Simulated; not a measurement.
# Lattice dynamics of TePtSe monolayer, Janus, part 2 of 3

Task: relax TePtSe monolayer, Janus, then find its harmonic phonons.

DFT PBEsol, scalar-relativistic, plane waves, PAW.

So far. Step 4 (Tight relaxation): The largest force component left is 0.19 meV/Å, within the tolerances set.

## 5. Modes at Γ

The zone centre comes first: it holds the modes that light can see, as far as symmetry allows. The response to a homogeneous field gives the Born charges and the dielectric tensor, and its change with displacement the Raman tensors.

Input file input.yaml:

```yaml
crystal:
  lattice:
    - [3.8405922715, 0.0, 0.0]
    - [-1.9202961358, 3.3260504727, 0.0]
    - [0.0, 0.0, 30.0]
  atoms:
    - { symbol: Pt, position: [0.0, 0.0, 0.3336110261] }
    - { symbol: Se, position: [0.3333333333, 0.6666666667, 0.3760500326] }
    - { symbol: Te, position: [0.6666666667, 0.3333333333, 0.2870056079] }
  periodic: [true, true, false]
kpoints:
  mp_grid: { grid: [9, 9, 1] }
hamiltonian:
  xc: pbesol
scf:
  occupations: { method: fixed }
output:
  eigenvalues: true
phonons:
  method: dfpt
  dielectric: true
  raman: true
```

Command:

```bash
dft run input.yaml --threads 8 --pin off --max-ram 14336MiB --backend cpu --events-out ev --progress --plain --runs-dir out
```

Numbers of over 12 decimals in the logs are rounded to 6 here.

Log:

```text
Warning: phonons.dielectric: true without phonons.rigid_motions: the static dielectric tensor ε⁰ will be withheld (ε∞, Z* and the rows of modes are given); for a crystal or a slab, whose only rigid motions are the translations, set phonons.rigid_motions: translations
[...]
Crystal: 3 atoms, lattice volume = 383.220 Å³
Basis set: ecut = 420 eV, 7493 PW (Γ), exchange–correlation on 54×54×432 points (8 copies of the dense FFT grid, shifted against one another)
Bands: 30, of which v1, the nominal top of the filled ones, is band 25 counted from 1 (24 counted from 0)
Symmetry: 6 space group operations
k-points: 25 of 81 (irreducible under 2 space group operations, time reversal used)
[...]
SCF iter   1: F=—  HF=-24710.487774 eV  |F-HF|=—  |Δ(HF+E_count)|=         —  Δρ=1.98e-3  dr2=2.45e-2  ethr=1.77e-3  ⟨swp⟩=7.6  Hψ=3667  notcnv=0  defer=75
[...]
SCF iter  11: F=-24710.480870 eV  HF=-24710.480870 eV  |F-HF|=7.28e-11  |Δ(HF+E_count)|=  9.53e-10  Δρ=5.89e-8  dr2=3.84e-11  ethr=1.00e-12  ⟨swp⟩=29.8  Hψ=7628  notcnv=0
SCF 1 converged in 11 iterations: F = -24710.480870 eV  dr2 = 3.84e-11
[...]
NSCF: frozen V_eff on 2 k-points
DFPT response loops at Γ: preconditioner auto → none (the input reference at scf.mixing.eps_inf says where Resta's filter doesn't serve); β = 0.50; Broyden in place of MSR1
── the response to a field inside a basis, on 16×16×2 k-points: an SCF that follows is theirs, and a resumed run solves both again ──
Bands: 26, of which v1, the nominal top of the filled ones, is band 25 counted from 1 (24 counted from 0)
k-points: 136
[...]
Eigensolver: Dense (136 Hₖ)
SCF iter   1: F=—  HF=-24710.465760 eV  |F-HF|=—  |Δ(HF+E_count)|=         —  Δρ=9.57e-5  dr2=1.08e-5  ethr=1.00e-1
[...]
SCF iter   8: F=-24710.465764 eV  HF=-24710.465764 eV  |F-HF|=3.57e-10  |Δ(HF+E_count)|=   3.51e-9  Δρ=7.76e-8  dr2=3.54e-11  ethr=1.06e-12
SCF 1 converged in 8 iterations: F = -24710.465764 eV  dr2 = 3.54e-11
[...]
SCF converged after 11 iterations
Free energy (F): -24710.480870 eV
[...]
Internal energy: -24710.480870 eV  (E = F + TS)
E sigma→0 (E₀):  -24710.480870 eV
Fermi energy:    -5.243148 eV
[...]
--- Band table (eV; the first three rows and the last of 25) ---
  k-point 0: bands = [... 21 lower, -6.9556, -5.8394, -5.2431, -5.2431, -2.4358, -2.4358, -1.3501 (-1.3503°), -0.3730, ... 1 higher]
  k-point 1: bands = [... 21 lower, -7.2187, -5.7507, -5.4359, -5.3097, -3.3214, -2.6473, -0.9471 (-0.9477°), -0.0472, ... 1 higher]
  k-point 2: bands = [... 21 lower, -7.7125, -6.0685, -5.6657, -5.4486, -4.2164, -2.8795, -0.3552 (-0.3555°), -0.2657, ... 1 higher]
  k-point 24: bands = [... 21 lower, -7.9001, -7.1169, -6.8999, -5.7461, -4.1666, -3.3176, -0.0258 (-0.0258°), 0.7489, ... 1 higher]
  ° read free of the cell's end (the report's vacuum.weakly_bound_levels)
--- Phonons (Γ-DFPT): 6 representative perturbations + reference, on 25 of 81 k-points (Σ response iterations 28) ---
  k mesh reduced under 2 symmetry operations, with k and −k counted as one. Each operation leaves every solved perturbation unchanged. A smaller set is not considered because the run solves the response to a homogeneous field
  ASR residual: 6.159e-5 → 0.000e0 eV/Å²; symmetrization residual: 6.818e-5 eV/Å²
  ASR residual per site (eV/Å²): 4.91e-5 6.16e-5 1.27e-5
  Γ frequencies (cm⁻¹): 0.00 0.00 0.00 151.62 151.62 173.51 198.57 198.57 209.46
  ε∞ (high-frequency dielectric tensor):
        5.106390     0.000000    -0.000000
        0.000000     5.106390    -0.000000
       -0.000000    -0.000000     1.172673
  α∞ (the layer's polarisability for a field applied outside it; Å, Gaussian; ε∞ is over the cell's 30.000 Å):
        9.803285     0.000000    -0.000000
        0.000000     9.803285    -0.000000
       -0.000000    -0.000000     0.412226
  ε⁰ (static dielectric tensor): not given — the deck does not say what the cell's rigid motions are, and on a molecule in a box or a wire the rigid rotations would enter the sum over the modes at Γ. For a crystal or a slab, whose only rigid motions are the translations, set phonons.rigid_motions: translations.
  Born effective charges Z* (e; rows j = field, columns β = displacement):
    site 0:
         1.80124    0.00000    0.00000
         0.00000    1.80124   -0.00000
        -0.00000   -0.00000   -0.04414
    site 1:
        -1.69472   -0.00000   -0.00000
        -0.00000   -1.69472    0.00000
         0.00000    0.00000    0.01156
    site 2:
        -0.10652    0.00000   -0.00000
         0.00000   -0.10652    0.00000
         0.00000    0.00000    0.03258
  Z* charge neutrality: 1.281e-3 e pre-enforcement
  solved inside a basis spanned on kpoints, on 16×16×2 k-points transformed towards the longest dipole: ε∞ is read to err by 2.0e-2, Z* by 2.0e-2 e (field_mesh: kpoints solves on kpoints); Z* is corrected for what the basis lacks
  Raman tensors (in the event stream and the table raman_tensors.tsv): an entry may err by 2.0e1 Å², one of the second-order susceptibility by 1.0e1 pm/V (basis, points and sum rule); their sum over the sites missed zero by 7.777e-4 Å² ahead of its enforcement
  optical modes at Γ without the LO–TO term, one row a degenerate level:
      ω (cm⁻¹)  modes    IR ((D/Å)²/amu)  static Raman (Å⁴/amu)  depolarisation
        151.62      2             0.5206              2697.2617           0.750
        173.51      1             0.0002                96.8568           0.104
        198.57      2             1.9290                 3.0117           0.750
        209.46      1             0.0003              2992.2533           0.127
```

Run time: 14 min. Hardware: 8 threads of Arm Neoverse V1, shared host; peak memory 4.1 GiB.

This step gave:

- sum-rule residual before enforcement: 6.16e-5 eV/Å²
- miss of the charge sum rule: 0.001281 e
- estimated error of the dielectric tensor: 0.01963
- estimated error of the Born charges: 0.02016 e
- point group: 3m
- highest optical mode at the zone centre (no LO-TO term): 209.5 cm⁻¹
- lowest optical zone-centre mode: 151.6 cm⁻¹
- largest Born charge (third of the trace): 1.186 e

Without the LO-TO term. Patterns of degenerate modes are one choice out of their space. Modes at Γ, with each element's share of the kinetic energy:

```csv
mode,frequency (cm⁻¹),symmetry,Pt %,Se %,Te %
1,0.0,acoustic,49,20,32
2,0.0,acoustic,49,20,32
3,0.0,acoustic,49,20,32
4,151.6,E,2,47,51
5,151.6,E,2,47,51
6,173.5,A1,10,26,63
7,198.6,E,49,33,17
8,198.6,E,49,33,17
9,209.5,A1,41,54,5
```

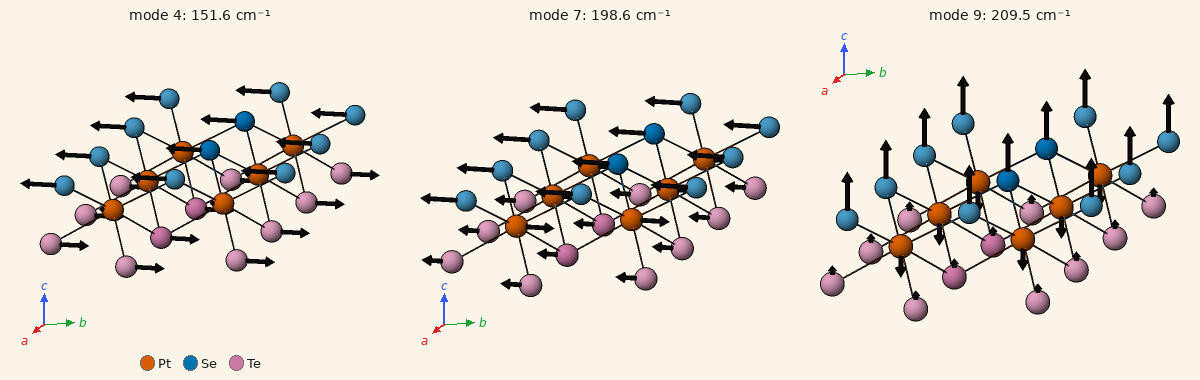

Displacement patterns of modes 4, 7 and 9 at Γ; arrows are exaggerated. 2×1×1 cells are drawn. Some periodic images of atoms are drawn too.

High-frequency dielectric tensor, averaged over the cell of height 30.0 Å or as lengthened by the program, vacuum included. Tensor:

```csv
,x,y,z
x,5.106,0,0
y,0,5.106,0
z,0,0,1.173
```

Born charge (rows field, columns displacement) (e), principal values of the symmetric part by kind of site:

```csv
atom,atoms with these values,low,middle,high,mean
Pt1,1,-0.04,1.80,1.80,1.19
Se2,1,-1.69,-1.69,0.01,-1.13
Te3,1,-0.11,-0.11,0.03,-0.06
```

In full for Te3:

```
-0.11  0.00  0.00
 0.00 -0.11  0.00
 0.00  0.00  0.03
```

Transverse modes. Infrared lines, with heights relative to the strongest:

```csv
position (cm⁻¹),label,relative intensity
152,E,27
174,A1,0.0
199,E,100
210,A1,0.0
```

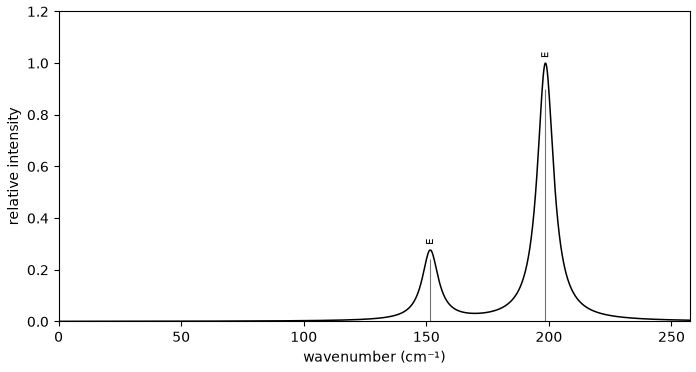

The infrared spectrum, broadened with Lorentzians of width 8 cm⁻¹; bars mark the lines.

Activity x (w_L - w)^4 (n + 1)/w, 532 nm, 300 K; the tensors are static ones, while 532 nm light lies above the computed direct gap, where resonance would change the heights. Raman lines, with heights relative to the strongest:

```csv
position (cm⁻¹),label,relative intensity
152,E,100
174,A1,2.9
199,E,0.1
210,A1,65
```

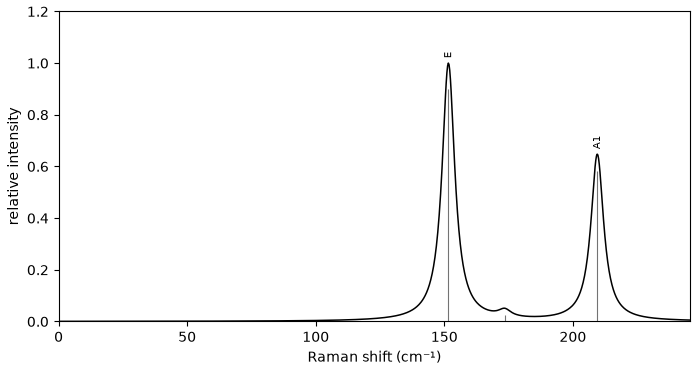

The Raman spectrum, broadened with Lorentzians of width 6 cm⁻¹; bars mark the lines.

Before it was imposed, the acoustic sum rule was missed by 6.2e-5 eV/Å² and the charge sum rule by 0.0013 e. Small misses are needed for a sound result but don't prove that mesh and cutoff are converged. The lowest optical mode is real, 152 cm⁻¹.

## 6. Response at finite wavevector

Stability and thermal properties need the whole zone. Linear response on a 3×3×1 q mesh gives force constants as far as a supercell of that size would, and the tensors from the zone-centre run are typed in so that the long-range dipole term is interpolated apart.

input.yaml, the sections that differ from step 5:

```yaml
phonons:
  method: dfpt
  qmesh: [3, 3, 1]
  temperatures: { t_max: 1000, t_step: 50 }
  qpath:
    path:
      - [0.0, 0.0, 0.0]
      - [0.5, 0.0, 0.0]
      - [0.33333333, 0.33333333, 0.0]
      - [0.0, 0.0, 0.0]
    npoints: 10
  isolated: true
  non_analytic_term:
    high_frequency_dielectric_tensor: [[5.1064, 0.0, 0.0], [0.0, 5.1064, 0.0], [0.0, 0.0, 1.1727]]
    born_effective_charges:
      - { species: Pt, tensor: [[1.8012, 0.0, 0.0], [0.0, 1.8012, 0.0], [0.0, 0.0, -0.0441]] }
      - { species: Se, tensor: [[-1.6947, 0.0, 0.0], [0.0, -1.6947, 0.0], [0.0, 0.0, 0.0116]] }
      - { species: Te, tensor: [[-0.1065, 0.0, 0.0], [0.0, -0.1065, 0.0], [0.0, 0.0, 0.0326]] }
    source: "zone-centre run at this cell"
# crystal, kpoints, hamiltonian, scf, output: as in step 5
```

Log:

```text
Warning: phonons: the dynamical matrix that this run interpolates holds no multipole term above the dipole-dipole one, and a site of this crystal is no centre of inversion, so its interpolated transverse optical and acoustic branches and sound speeds can stay off near Gamma, and the density of states and the thermodynamics with them. What a run solves at a wave vector of phonons.qpoints, Gamma apart, where the deck admits one, is free of this, and under fd what a larger phonons.supercell samples
[...]
Crystal: 3 atoms, lattice volume = 383.220 Å³
Basis set: ecut = 420 eV, 7493 PW (Γ), exchange–correlation on 54×54×432 points (8 copies of the dense FFT grid, shifted against one another)
Bands: 30, of which v1, the nominal top of the filled ones, is band 25 counted from 1 (24 counted from 0)
Symmetry: 6 space group operations
k-points: 12 of 81 (time reversal used)
[...]
SCF iter   1: F=—  HF=-24710.489620 eV  |F-HF|=—  |Δ(HF+E_count)|=         —  Δρ=1.98e-3  dr2=2.44e-2  ethr=1.77e-3  ⟨swp⟩=7.4  Hψ=1729  notcnv=0  defer=36
[...]
SCF iter  13: F=-24710.480870 eV  HF=-24710.480870 eV  |F-HF|=6.55e-11  |Δ(HF+E_count)|=  4.73e-11  Δρ=1.61e-8  dr2=3.42e-12  ethr=1.00e-12  ⟨swp⟩=7.2  Hψ=1799  notcnv=0
SCF 1 converged in 13 iterations: F = -24710.480870 eV  dr2 = 3.42e-12
[...]
DFPT response loops at q = (0, 0, 0) (fractional): preconditioner auto → none (the input reference at scf.mixing.eps_inf says where Resta's filter doesn't serve); β = 0.50; Broyden in place of MSR1
[...]
SCF converged after 13 iterations
Free energy (F): -24710.480870 eV
[...]
Internal energy: -24710.480870 eV  (E = F + TS)
E sigma→0 (E₀):  -24710.480870 eV
Fermi energy:    -5.243146 eV
[...]
--- Band table (eV; the first three rows and the last of 12) ---
  k-point 0: bands = [... 21 lower, -6.9556, -5.8394, -5.2431, -5.2431, -2.4358, -2.4358, -1.3501 (-1.3503°), -0.3730, ... 1 higher]
  k-point 1: bands = [... 21 lower, -7.2187, -5.7507, -5.4359, -5.3097, -3.3214, -2.6473, -0.9471 (-0.9477°), -0.0472, ... 1 higher]
  k-point 2: bands = [... 21 lower, -7.7125, -6.0685, -5.6657, -5.4486, -4.2164, -2.8795, -0.3552 (-0.3555°), -0.2657, ... 1 higher]
  k-point 11: bands = [... 21 lower, -8.2714, -7.5976, -6.7081, -6.5284, -4.2191, -3.4367, -0.1428, 1.6209, ... 1 higher]
  ° read free of the cell's end (the report's vacuum.weakly_bound_levels)
--- Phonons (Γ-DFPT): 6 representative perturbations + reference (Σ response iterations 29) ---
  ASR residual: 5.260e-5 → 0.000e0 eV/Å²; symmetrization residual: 3.707e-5 eV/Å²
  ASR residual per site (eV/Å²): 5.26e-5 3.69e-5 4.12e-5
  Γ frequencies (cm⁻¹): 0.00 0.00 0.00 151.62 151.62 173.51 198.57 198.57 209.46
--- Phonons (arbitrary-q DFPT): 3 irreducible q on the 3×3×1 mesh ---
  q = [0.0000, 0.0000, 0.0000] (star 1, of the zone-centre solve; hermiticity 4.88e-6, symmetrization 1.48e-10): -0.00 0.00 0.00 151.62 151.62 173.51 198.57 198.57 209.46
  q = [0.0000, 0.3333, 0.0000] (star 6, 9 solved perturbations on 45 of 81 k-point pairs; hermiticity 2.75e-6, symmetrization 3.41e-10): 47.03 67.01 103.45 151.58 164.81 179.88 190.34 192.65 201.17
  q = [0.3333, 0.3333, 0.0000] (star 2, 6 solved perturbations in 192 linear systems a pass and spin channel, the states on 45 of 81 k-point pairs; hermiticity 2.58e-6, symmetrization 5.17e-7): 64.68 111.38 117.87 157.17 157.53 179.12 181.26 189.72 194.33
  sum rule: each row above includes the acoustic sum rule's correction from the zone centre's row sums; it moved no ω² by more than (0.36 cm⁻¹)²
  mesh force constants: q→R imaginary residual 0.00e0; ASR residual 5.260e-5 → 0.000e0 eV/Å²; symmetrization residual 7.105e-15 eV/Å²
  interpolated dispersion: 31 rows × 9 modes
  density of states and harmonic sums: on the 21×21×1 q-mesh, interpolated from the force constants of a 3×3×1 supercell (with the dipole–dipole term of supplied tensors)
  largest difference from the sums on the solved wave vectors: F 7.00e-2 eV, S 8.76e-5 and C_V 1.76e-5 eV/K
  zero-point energy: 0.079909 eV/cell   skipped modes (ω ≤ 0): 10, of them read as no rigid motion or as one in doubt: 7 (1.224e-1 modes/cell left out, lowest -10.59 cm⁻¹)   left out of the sums: 1.44e-2 of the cell's modes: C_V's classical limit lies that fraction below 3 k_B per atom; for a crystal, a wire or a layer, F and S can be off by more, and a phonons.interpolated_qmesh denser along its periods is the remedy for the sampling
```

Run time: 2.8 min. Hardware: 8 threads; peak memory 2.2 GiB; 22 min of CPU time.

This step gave:

* sum-rule residual before enforcement: 5.26e-5 eV/Å²
* lowest frequency on the path: -10.66 cm⁻¹
* highest frequency on the path or at a solved wavevector: 209.5 cm⁻¹
* lowest mode on the q mesh (acoustic modes at Γ apart): 47.03 cm⁻¹

Frequencies (cm⁻¹) solved at each irreducible wavevector; negative means imaginary. Frequencies by wavevector, by row:

```csv
q in reciprocal lattice units,star,mode 1,mode 2,mode 3,mode 4,mode 5,mode 6,mode 7,mode 8,mode 9
0 0 0,1,0,0,0,151.6,151.6,173.5,198.6,198.6,209.5
0 0.3333 0,6,47,67,103.5,151.6,164.8,179.9,190.3,192.7,201.2
0.3333 0.3333 0,2,64.7,111.4,117.9,157.2,157.5,179.1,181.3,189.7,194.3
```

Interpolated from a 3×3×1 q mesh, with the LO-TO term (at Γ the limit along the path; where Γ stands inside the path, tables give the limit on arrival). Phonon branches along the path, in cm⁻¹:

```csv
point,branch 1,branch 2,branch 3,branch 4,branch 5,branch 6,branch 7,branch 8,branch 9
Γ,0,0,0,152,152,174,199,199,210
M,72,86,125,144,156,174,188,194,202
K,65,111,118,157,158,179,181,190,194
Γ,0,0,0,152,152,174,199,199,210
```

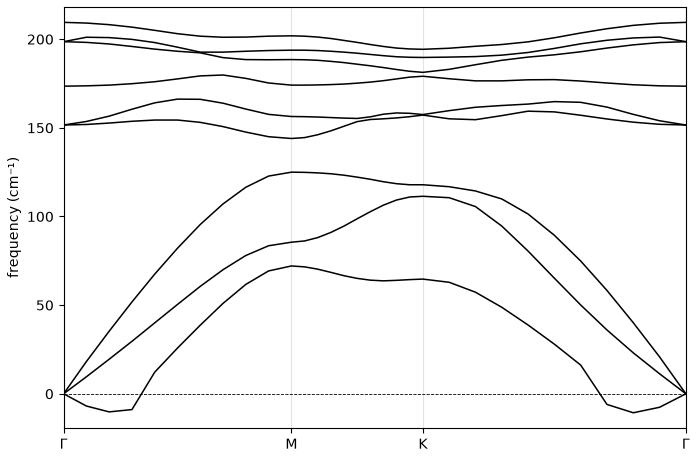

Phonon branches along the path.

[end of part 2 of 3]

[Logs are printed without paths, hosts, clocks, repeated set-up lines and the standing remarks that a program may print on its own settings, such as how far it seeks lower states.]

[Hosts, paths, dates, database ids (printed as entryN), source tags and the programs' standing remarks are cut or masked in the printed files.]
